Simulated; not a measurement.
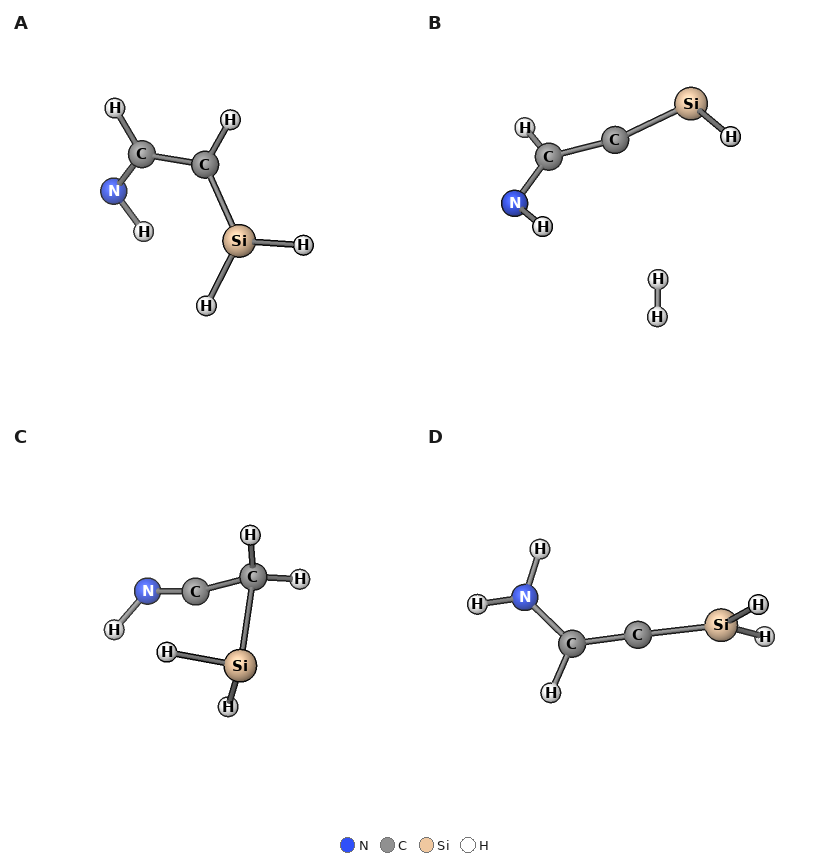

4 stationary structures of one formula. Geometries: PBE0-D4/def2-TZVP. Electronic energies: RHF-CCSD(T) (frozen core)/def2-TZVPP, without zero-point energy. No frequency run is at hand to confirm each as a minimum. Each is one conformer, not always the lowest.

### Rank them by energy, lowest first.

A is lowest; D lies 8.8 kcal/mol above it, C lies 19.5 kcal/mol above it, B lies 65.8 kcal/mol above it.

Run times: 4 timed runs behind this (CCSD(T)/def2-TZVPP; inputs of 9 atoms) needed 75 to 91 s of wall time each, on 2 threads of Arm Neoverse V2. The hosts were shared, and the program was a development build.
